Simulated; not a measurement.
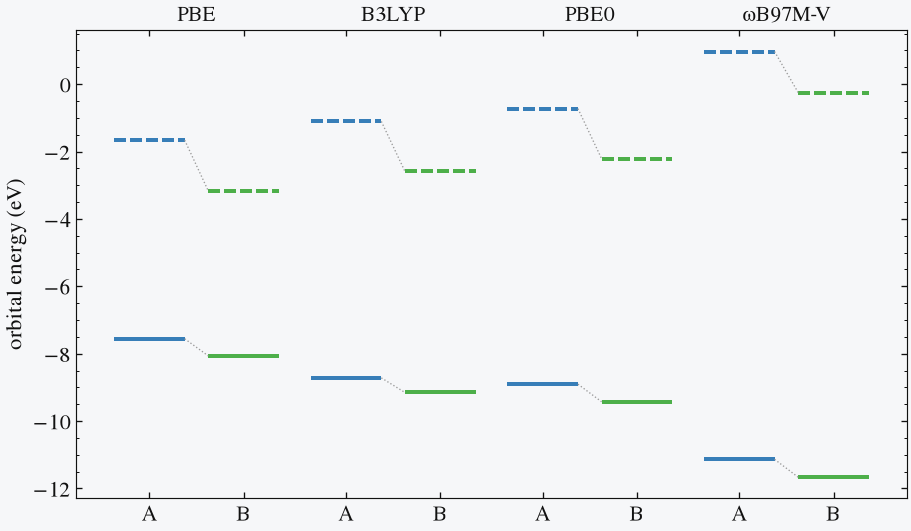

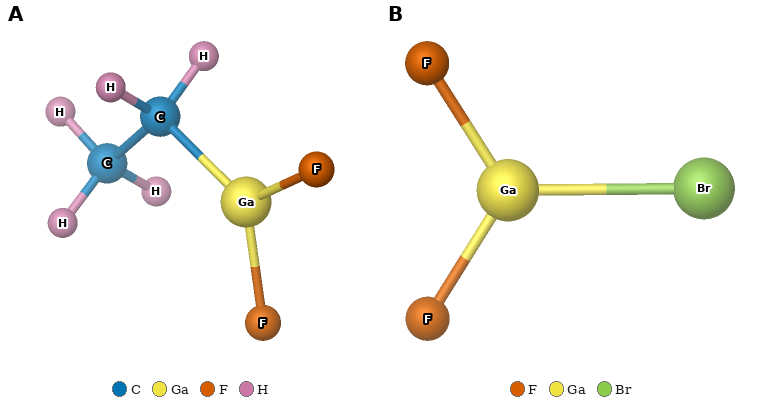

One change: A, C₂H₅F₂Ga (SMILES C[CH2][Ga]([F])[F]), becomes B, GaBrF₂ (SMILES [F][Ga]([F])[Br]). C₂H₅ on Ga is replaced by Br. HOMO (solid) and LUMO (dashed) computed in def2-TZVPP at PBE0-D4/def2-TZVP geometries, both minima by their frequencies, gas phase. Empty levels above zero depend strongly on the basis.

Q: What does the change do to HOMO and LUMO?

A: PBE: the HOMO falls by 0.51 eV, the LUMO falls by 1.51 eV, and the separation goes from 5.89 to 4.90 eV. B3LYP: the HOMO falls by 0.43 eV, the LUMO falls by 1.48 eV, and the separation goes from 7.61 to 6.56 eV. PBE0: the HOMO falls by 0.52 eV, the LUMO falls by 1.48 eV, and the separation goes from 8.18 to 7.22 eV. ωB97M-V: the HOMO falls by 0.53 eV, the LUMO falls by 1.22 eV, and the separation goes from 12.10 to 11.42 eV.

Q: Do the functionals agree on the effect?

A: They agree on the direction for both levels; the HOMO shift lies between −0.53 and −0.43 eV and the LUMO shift between −1.51 and −1.22 eV, while the separations themselves differ by up to 6.5 eV between functionals.

Caveats: one conformer of each flexible molecule.
